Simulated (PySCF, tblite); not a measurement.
# C₇H₁₀Ge: geometry, infrared bands and NMR shifts

Aim: predict the infrared bands and NMR shifts of C₇H₁₀Ge (`C#[C][Ge@@H]([CH]=C)[CH2]C=C`).

The runs use tblite 0.8.0 and PySCF 2.14.0, with density-fitted response routines of our own; the level of theory stands in each step. All values are computed, except where a source is named. Atoms count from 0, in the outputs and in this text.

### Step 1. Starting geometry

18 atoms, charge 0, multiplicity 1; geometry from: force field or distance geometry start.

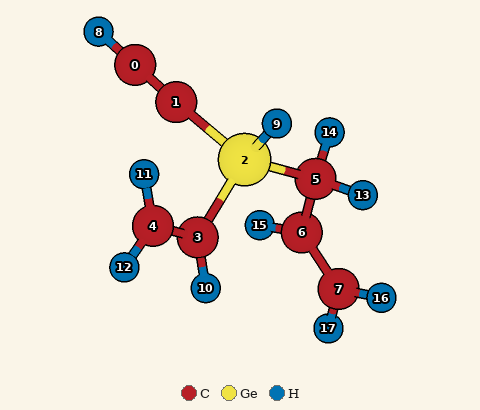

The starting geometry (carbon red, germanium yellow, hydrogen blue), atoms numbered.

### Step 2. Geometry optimisation with GFN2-xTB

The job: settings as JSON, then the geometry in Å.

```
{"job": {"kind": "relax", "xc": "GFN2-xTB", "basis": "xTB"}, "charge": 0, "multiplicity": 1}
C     -2.132300     2.622100     0.605700
C     -1.557500     1.573600     0.641300
Ge    -0.612000    -0.098300     0.757400
C     -1.137300    -1.111300    -0.784900
C     -2.443000    -1.443400    -0.863700
C      1.257000     0.139600     0.964100
C      2.018700     0.442800    -0.273100
C      3.007000    -0.330000    -0.731700
H     -2.647100     3.558200     0.575000
H     -1.125700    -0.905400     2.007400
H     -0.471100    -1.447900    -1.549700
H     -3.145200    -1.117500    -0.087200
H     -2.824500    -2.024800    -1.706400
H      1.733900    -0.786000     1.407200
H      1.464200     0.966700     1.682400
H      1.763200     1.344100    -0.828300
H      3.290100    -1.249500    -0.192100
H      3.552800    -0.126700    -1.635000
```

Launch:

```
> OMP_NUM_THREADS=1 python probes_run.py task.json out
```

One launch serves the whole session: the jobs run in the order shown.

Standard output:

```text
step      E/eV     max force
  0    -593.96198    2.567
  1    -594.07960    2.765
  2    -594.11533    2.569
  3    -594.14903    0.864
  4    -594.16245    0.319
  5    -594.17063    0.319
  6    -594.19301    0.495
  7    -594.20180    0.300
  8    -594.20721    0.170
  9    -594.21088    0.167
 10    -594.21548    0.195
 11    -594.21867    0.213
 12    -594.22157    0.156
 13    -594.22403    0.150
 14    -594.22691    0.143
 15    -594.23003    0.185
 16    -594.23253    0.156
 17    -594.23392    0.097
 18    -594.23478    0.094
 19    -594.23561    0.091
 20    -594.23657    0.122
 21    -594.23749    0.098
 22    -594.23814    0.053
 23    -594.23859    0.057
 24    -594.23900    0.063
 25    -594.23946    0.066
 26    -594.23989    0.050
 27    -594.24030    0.046
 28    -594.24079    0.069
 29    -594.24153    0.108
 30    -594.24266    0.125
 31    -594.24400    0.098
 32    -594.24515    0.070
 33    -594.24607    0.069
 34    -594.24702    0.093
 35    -594.24826    0.109
 36    -594.24966    0.090
 37    -594.25089    0.072
 38    -594.25183    0.072
 39    -594.25280    0.080
 40    -594.25417    0.108
 41    -594.25580    0.128
 42    -594.25716    0.096
 43    -594.25807    0.063
 44    -594.25870    0.061
 45    -594.25933    0.066
 46    -594.26008    0.064
 47    -594.26086    0.064
 48    -594.26159    0.065
 49    -594.26222    0.063
 50    -594.26274    0.065
 51    -594.26316    0.050
 52    -594.26353    0.049
 53    -594.26384    0.043
 54    -594.26415    0.039
 55    -594.26445    0.039
 56    -594.26478    0.054
 57    -594.26511    0.065
 58    -594.26540    0.049
 59    -594.26560    0.041
 60    -594.26575    0.038
 61    -594.26595    0.043
 62    -594.26626    0.064
 63    -594.26668    0.067
 64    -594.26711    0.063
 65    -594.26740    0.058
 66    -594.26759    0.042
 67    -594.26778    0.039
 68    -594.26797    0.034
 69    -594.26814    0.032
 70    -594.26832    0.040
 71    -594.26854    0.045
 72    -594.26882    0.047
 73    -594.26912    0.039
 74    -594.26937    0.035
 75    -594.26960    0.039
 76    -594.26983    0.042
 77    -594.27007    0.035
 78    -594.27030    0.034
 79    -594.27054    0.038
 80    -594.27085    0.050
 81    -594.27125    0.066
 82    -594.27175    0.062
 83    -594.27215    0.059
 84    -594.27253    0.044
 85    -594.27278    0.047
 86    -594.27304    0.044
 87    -594.27321    0.042
 88    -594.27349    0.045
 89    -594.27379    0.056
 90    -594.27407    0.072
 91    -594.27424    0.033
 92    -594.27434    0.021
 93    -594.27444    0.037
 94    -594.27458    0.053
 95    -594.27484    0.051
 96    -594.27503    0.047
 97    -594.27521    0.029
 98    -594.27535    0.032
 99    -594.27549    0.051
100    -594.27567    0.054
101    -594.27590    0.036
102    -594.27611    0.034
103    -594.27626    0.041
104    -594.27639    0.039
105    -594.27663    0.050
106    -594.27700    0.060
107    -594.27746    0.087
108    -594.27796    0.083
109    -594.27841    0.044
110    -594.27876    0.077
111    -594.27902    0.063
112    -594.27946    0.082
113    -594.28018    0.065
114    -594.28061    0.056
115    -594.28094    0.037
116    -594.28117    0.042
117    -594.28135    0.034
118    -594.28153    0.041
119    -594.28169    0.034
120    -594.28183    0.025
121    -594.28197    0.030
122    -594.28215    0.038
123    -594.28237    0.050
124    -594.28262    0.042
125    -594.28283    0.030
126    -594.28297    0.037
127    -594.28309    0.033
128    -594.28324    0.033
129    -594.28353    0.054
130    -594.28382    0.066
131    -594.28428    0.058
132    -594.28476    0.058
133    -594.28530    0.051
134    -594.28574    0.056
135    -594.28611    0.128
136    -594.28685    0.085
137    -594.28792    0.066
138    -594.28883    0.081
139    -594.29027    0.128
140    -594.29208    0.179
141    -594.29278    0.253
142    -594.29519    0.271
143    -594.29656    0.130
144    -594.29740    0.088
145    -594.29795    0.093
146    -594.29835    0.080
147    -594.29895    0.041
148    -594.29929    0.048
149    -594.29971    0.048
150    -594.30008    0.044
151    -594.30036    0.043
152    -594.30061    0.040
153    -594.30085    0.035
154    -594.30117    0.040
155    -594.30155    0.043
156    -594.30195    0.056
157    -594.30220    0.057
158    -594.30250    0.069
159    -594.30273    0.052
160    -594.30295    0.042
161    -594.30311    0.024
162    -594.30322    0.037
163    -594.30331    0.034
164    -594.30340    0.035
165    -594.30348    0.037
166    -594.30357    0.025
167    -594.30368    0.033
168    -594.30383    0.028
169    -594.30399    0.032
170    -594.30415    0.029
171    -594.30433    0.039
172    -594.30458    0.047
173    -594.30493    0.045
174    -594.30523    0.030
175    -594.30542    0.033
176    -594.30558    0.032
177    -594.30577    0.038
178    -594.30596    0.037
179    -594.30607    0.024
180    -594.30612    0.019
181    -594.30615    0.015
182    -594.30618    0.014
183    -594.30621    0.012
184    -594.30623    0.009
```

Along the way: (not every step is listed)

```tsv
step	energy from step 0 (eV)	largest force (eV/Å)
0	0.0000	2.5667
1	-0.1176	2.7653
2	-0.1533	2.5686
3	-0.1870	0.8638
4	-0.2005	0.3189
5	-0.2086	0.3189
6	-0.2310	0.4949
7	-0.2398	0.3001
8	-0.2452	0.1704
25	-0.2775	0.0664
42	-0.2952	0.0956
59	-0.3036	0.0405
76	-0.3078	0.0420
93	-0.3125	0.0368
110	-0.3168	0.0769
127	-0.3211	0.0335
144	-0.3354	0.0881
161	-0.3411	0.0244
178	-0.3440	0.0371
179	-0.3441	0.0237
180	-0.3441	0.0191
181	-0.3442	0.0154
182	-0.3442	0.0139
183	-0.3442	0.0116
184	-0.3442	0.0088
```

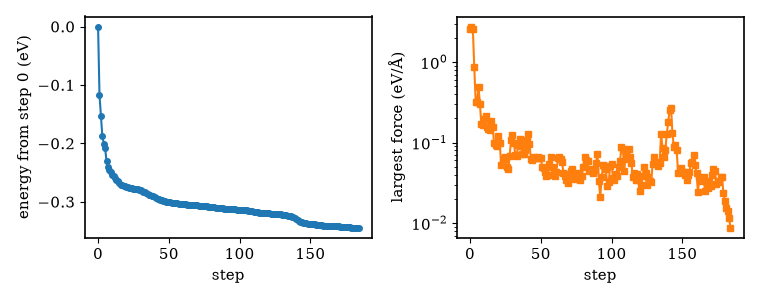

Energy and largest force along the relaxation.

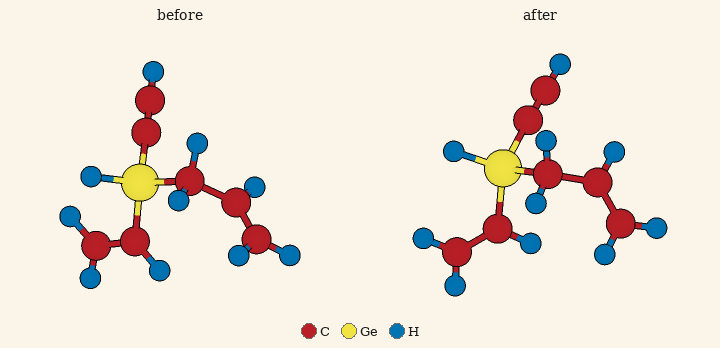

Before and after, at one scale.

Distances of close pairs at the start and the end, largest changes first:

```tsv
bond	before (Å)	after (Å)	change (Å)
Ge2–C5	1.895	2.002	+0.106
Ge2–H9	1.574	1.517	-0.058
C5–H13	1.132	1.090	-0.041
Ge2–C3	1.919	1.955	+0.037
C3–C4	1.350	1.322	-0.028
C7–H16	1.103	1.078	-0.025
C5–H14	1.115	1.091	-0.024
C4–H11	1.096	1.079	-0.017
```

The next job starts from the end point, and lists it.

### Step 3. Vibrational analysis with GFN2-xTB

The job: settings as JSON, then the geometry in Å.

```
{"job": {"kind": "ir", "xc": "GFN2-xTB", "basis": "xTB"}, "charge": 0, "multiplicity": 1}
C     -1.492217     2.974518     0.284661
C     -1.242123     1.817858     0.499873
Ge    -0.791733    -0.011250     0.800309
C     -1.312190    -1.065051    -0.762350
C     -2.174082    -2.066763    -0.727738
C      1.181884    -0.096845     1.123244
C      1.910781     0.566488     0.012964
C      2.613490    -0.067521    -0.909281
H     -1.718978     3.987207     0.104365
H     -1.574193    -0.461781     2.018796
H     -0.835173    -0.801953    -1.698503
H     -2.664640    -2.354443     0.189679
H     -2.433063    -2.642527    -1.604160
H      1.481909    -1.140885     1.216216
H      1.391400     0.407889     2.067931
H      1.811295     1.644739    -0.024409
H      2.726621    -1.139874    -0.896349
H      3.112251     0.456511    -1.706905
```

Standard output:

```text
mode    cm-1     km/mol
  1      33.7      0.11
  2      43.6      0.03
  3      56.8      0.06
  4      85.7      0.07
  5      95.7      0.10
  6     135.2      0.83
  7     198.5      0.12
  8     232.6      4.86
  9     279.4     17.26
 10     311.1     20.21
 11     393.6      3.43
 12     485.7      8.35
 13     497.6     23.38
 14     520.5     39.75
 15     557.2     76.56
 16     620.8    103.85
 17     648.7     60.81
 18     672.6     42.52
 19     683.6     54.15
 20     698.9    101.40
 21     770.8     82.85
 22     882.1     12.79
 23     913.0     18.71
 24     949.3      8.43
 25     992.5     11.12
 26    1013.3     10.07
 27    1025.0     13.93
 28    1042.6     20.94
 29    1154.3     29.66
 30    1185.1      3.66
 31    1244.9      5.25
 32    1292.6      2.57
 33    1404.2      1.77
 34    1410.0      6.39
 35    1443.8      0.44
 36    1658.6      8.66
 37    1706.8     21.39
 38    1884.8    467.37
 39    2183.2     14.66
 40    2952.2     31.95
 41    2973.4     28.71
 42    3023.4     37.65
 43    3039.9     37.33
 44    3062.4     38.82
 45    3085.0     42.95
 46    3092.1     29.07
 47    3121.1     53.62
 48    3341.6      0.26
```

Which atoms move in the most intense modes:

```tsv
cm⁻¹	km/mol	atoms
557	76.6	C3 41 %, Ge2 20 %
621	103.8	H9 62 %
649	60.8	H9 63 %, H8 19 %
684	54.1	H8 54 %, H9 18 %
699	101.4	H9 27 %, C5 18 %, C6 13 %
771	82.8	H14 32 %, C5 27 %, H13 25 %
1885	467.4	H9 98 %
3121	53.6	H17 70 %, H16 20 %
```

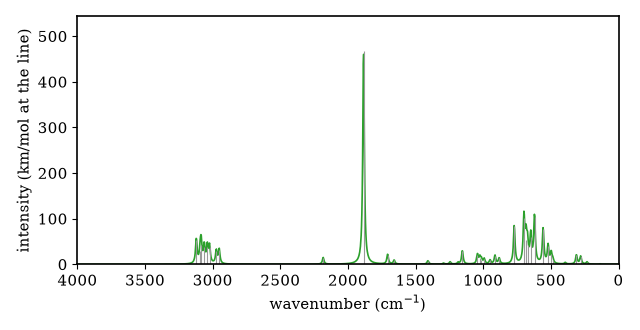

The infrared spectrum from these modes, unscaled. Lines are broadened to a width of 14 cm⁻¹ (Lorentzian).

### Step 4. Shielding tensors: PBE0/pcSseg-1

Same as in step 3 but for these lines:

```diff
@@ -1,2 +1,2 @@
-{"job": {"kind": "ir", "xc": "GFN2-xTB", "basis": "xTB"}, "charge": 0, "multiplicity": 1}
+{"job": {"kind": "nmr", "xc": "PBE0", "basis": "pcSseg-1"}, "charge": 0, "multiplicity": 1}
 C     -1.492217     2.974518     0.284661
```

With the program's defaults for keys left out, this is: GIAO PBE0/pcSseg-1 NMR shielding, non-relativistic, gas phase.

Standard output:

```text
coarse grid: 68400 points
cycle   1  E = -2348.6815773311  dE =  1.331e-01  |g| = 1.000e+00  |ddm| = 4.079e+00
cycle   2  E = -2348.6489753952  dE =  3.260e-02  |g| = 1.054e+00  |ddm| = 1.369e+00
cycle   3  E = -2348.7952240850  dE = -1.462e-01  |g| = 8.354e-02  |ddm| = 8.125e-01
cycle   4  E = -2348.7960612530  dE = -8.372e-04  |g| = 3.086e-02  |ddm| = 8.988e-02
cycle   5  E = -2348.7962648078  dE = -2.036e-04  |g| = 1.161e-02  |ddm| = 3.059e-02
cycle   6  E = -2348.7962961153  dE = -3.131e-05  |g| = 3.951e-03  |ddm| = 1.139e-02
cycle   7  E = -2348.7962993135  dE = -3.198e-06  |g| = 1.780e-03  |ddm| = 3.810e-03
final grid: 145216 points
cycle   8  E = -2348.7963116897  dE =  2.545e-06  |g| = 3.640e-03  |ddm| = 4.060e-03
cycle   9  E = -2348.7962990960  dE =  1.259e-05  |g| = 7.905e-03  |ddm| = 7.907e-03
cycle  10  E = -2348.7963149795  dE = -1.588e-05  |g| = 5.553e-04  |ddm| = 5.497e-03
cycle  11  E = -2348.7963150580  dE = -7.851e-08  |g| = 3.268e-05  |ddm| = 4.118e-04
cycle  12  E = -2348.7963150583  dE = -3.247e-10  |g| = 9.011e-06  |ddm| = 5.173e-05
converged SCF energy = -2348.7963150583

GIAO shielding tensors (ppm)
atom      isotropic    diamagn.    paramagn.     s11        s22        s33       span
  0 C       83.244     260.936    -177.692     -3.304      1.458    251.578    254.883
  1 C       98.445     269.000    -170.555     -1.470      4.273    292.531    294.002
  2 Ge    1451.660    2754.500   -1302.840   1378.509   1452.417   1524.054    145.546
  3 C       45.635     259.162    -213.528    -72.614     33.824    175.693    248.307
  4 C       45.900     253.200    -207.300    -77.710     53.120    162.291    240.000
  5 C      158.123     250.789     -92.666    143.615    157.342    173.413     29.798
  6 C       43.155     256.891    -213.736    -80.368     46.290    163.544    243.913
  7 C       67.329     254.033    -186.704    -43.802     89.175    156.614    200.416
  8 H       29.859      33.896      -4.036     24.426     24.660     40.492     16.065
  9 H       26.995      28.804      -1.809     20.868     21.881     38.236     17.368
 10 H       25.058      33.557      -8.499     22.201     23.935     29.038      6.837
 11 H       25.614      30.472      -4.858     21.396     24.319     31.128      9.732
 12 H       25.241      28.562      -3.321     21.843     24.381     29.499      7.656
 13 H       29.812      32.089      -2.277     26.206     28.085     35.145      8.939
 14 H       29.521      30.002      -0.480     25.414     27.436     35.715     10.301
 15 H       25.129      32.390      -7.260     22.630     23.645     29.113      6.484
 16 H       26.400      31.708      -5.308     22.508     25.755     30.937      8.428
 17 H       26.443      29.684      -3.241     23.171     25.399     30.760      7.589
```

Wall time 75 s (1 thread of Arm Neoverse N1, shared host); peak memory 0.87 GiB.

Shifts follow as δ = σ(reference) − σ, with reference shieldings (ppm) from runs at the same level and on the same kind of geometry: ¹H TMS 31.72, ¹³C TMS 186.9, ⁷³Ge GeMe4 1331. The references are single molecules in the gas phase.

```tsv
atoms	environment	σ (ppm)	δ (ppm)
C6	alkene CH	43.2	143.8
C3	alkene CH	45.6	141.3
C4	terminal =CH2 carbon	45.9	141.0
C7	terminal =CH2 carbon	67.3	119.6
C0	terminal alkyne carbon	83.2	103.7
C1	alkyne carbon	98.4	88.5
C5	allylic sp3 CH2 bonded to Ge	158.1	28.8
H10	hydrogen on an alkene CH	25.06	6.66
H15	hydrogen on an alkene CH	25.13	6.59
H12	hydrogen on a terminal =CH2 carbon	25.24	6.48
H11	hydrogen on a terminal =CH2 carbon	25.61	6.10
H16	hydrogen on a terminal =CH2 carbon	26.40	5.32
H17	hydrogen on a terminal =CH2 carbon	26.44	5.27
H9	hydrogen on a germanium bonded to 3 C	26.99	4.72
H14	hydrogen on an allylic sp3 CH2 bonded to Ge	29.52	2.20
H13	hydrogen on an allylic sp3 CH2 bonded to Ge	29.81	1.90
H8	hydrogen on a terminal alkyne carbon	29.86	1.86
Ge2	germanium bonded to 3 C, H	1452	-121
```

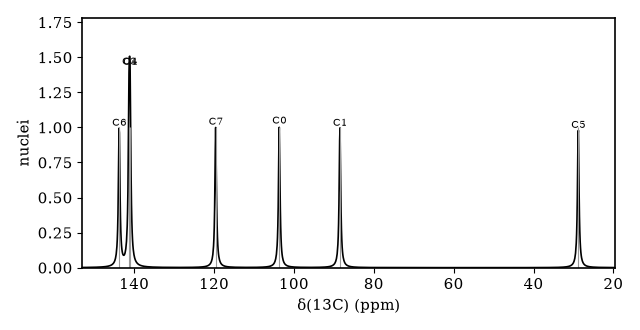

¹³C lines at the computed shifts, without couplings. Lines are broadened to a width of 0.46 ppm (Lorentzian).

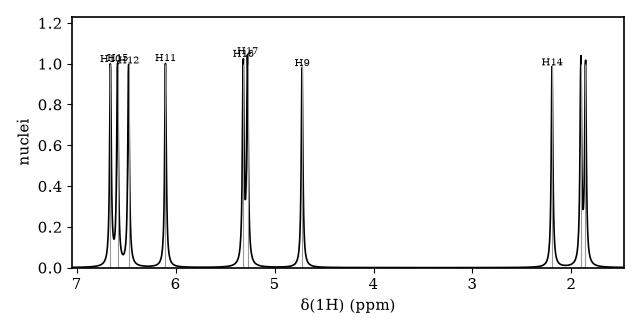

¹H lines at the computed shifts, without couplings. Lines are broadened to a width of 0.02 ppm (Lorentzian).

The run also stored atomic charges by several schemes (e):

```tsv
atoms	Mulliken	IAO	Hirshfeld	ESP fit
C0	-0.32	-0.21	-0.10	-0.34
C1	-0.16	-0.30	-0.16	-0.19
Ge2	0.84	0.81	0.40	0.53
C3	-0.50	-0.38	-0.13	-0.22
C4	-0.12	-0.28	-0.09	-0.38
C5	-0.41	-0.50	-0.14	-0.41
C6	-0.24	-0.13	-0.04	0.06
C7	-0.15	-0.34	-0.11	-0.59
```

Hirshfeld charges:

C0 -0.10; C1 -0.16; Ge2 0.40; C3 -0.13; C4 -0.09; C5 -0.14; C6 -0.04; C7 -0.11; H8 0.09; H9 -0.07; H10 0.04; H11 0.04; H12 0.05; H13 0.04; H14 0.04; H15 0.04; H16 0.04; H17 0.04

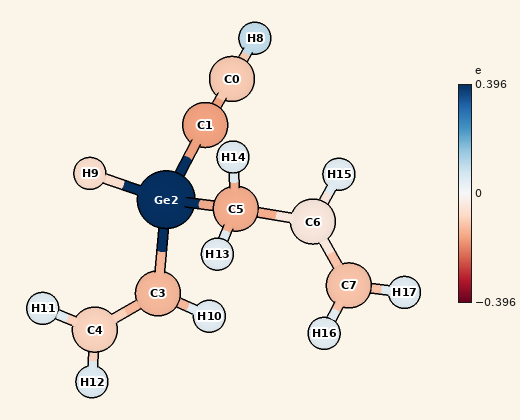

Hirshfeld charges, as colours on the atoms.

Mayer bond orders: C0–C1 2.70, C1–Ge2 0.78, Ge2–C3 0.90, C3–C4 1.96, Ge2–C5 0.94, C5–C6 1.03, C6–C7 1.96.

### Step 5. Outcome

| quantity | value |
| --- | --- |
| strongest single infrared mode (GFN2-xTB) | 1885 cm⁻¹, 467 km/mol |
| zero-point energy (GFN2-xTB) | 84.5 kcal/mol |
| ¹³C shifts against TMS (PBE0/pcSseg-1) | 143.8, 141.3, 141.0, 119.6, 103.7, 88.5, 28.8 ppm |
| ¹H shifts against TMS (PBE0/pcSseg-1) | 6.66, 6.59, 6.48, 6.10, 5.32, 5.27, 4.72, 2.20, 1.90, 1.86 ppm |
| ⁷³Ge shifts against GeMe4 (PBE0/pcSseg-1) | -121 ppm |

What this shows: Over 184 steps the energy fell by 0.344 eV; of the bonded pairs, Ge2–C5 changed most, 1.895 to 2.002 Å. No mode is imaginary among the 48: a minimum at this level. The strongest single mode, at 1885 cm⁻¹, moves mainly H9. Unscaled tight-binding wavenumbers are off by several per cent, some by more. Its intensities can rank the bands wrongly. At PBE0/pcSseg-1: The widest tensor belongs to C1: span 294 ppm, with a paramagnetic part of -171 ppm. Spin-orbit coupling is left out, which matters for shieldings and couplings at and beside the heavy atoms.
